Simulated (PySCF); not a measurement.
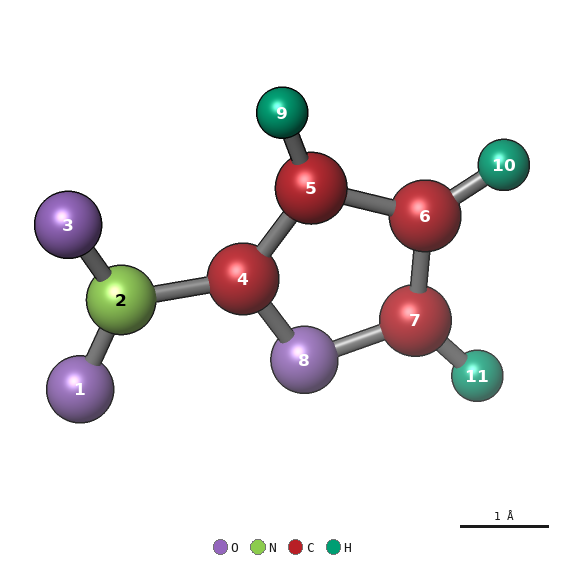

Orthographic view. Depth is shown by fading: the farther an atom, the more it takes the colour of the background. The geometry was computed by an optimisation with PBE0-D3(BJ)/def2-TZVP. No frequency run is at hand to confirm it as a minimum.

Write a Z-matrix (Å, degrees) in the order of the atom numbers, with these reference atoms: 2 to 1; 3 to 2, 1; 4 to 2, 1, 3; 5 to 4, 2, 1; 6 to 5, 4, 2; 7 to 6, 5, 4; 8 to 4, 5, 6; 9 to 5, 4, 8; 10 to 6, 7, 8; 11 to 7, 8, 4.

```
O  
N    1   1.211
O    2   1.216   1   126.2
C    2   1.425   1   118.0   3   179.9
C    4   1.357   2   130.5   1  -179.4
C    5   1.418   4   104.9   2   179.5
C    6   1.360   5   106.1   4     0.0
O    4   1.340   5   112.0   6     0.0
H    5   1.077   4   126.0   8   180.0
H    6   1.078   7   126.5   8   180.0
H    7   1.077   8   115.8   4   180.0
```

Time and hardware: the PBE0-D3(BJ)/def2-TZVP geometry optimisation behind this (11 atoms in its input) took 6.1 min (wall time) on one thread of Arm Neoverse V1, with a peak memory of 1.3 GiB. The host was shared with other jobs.
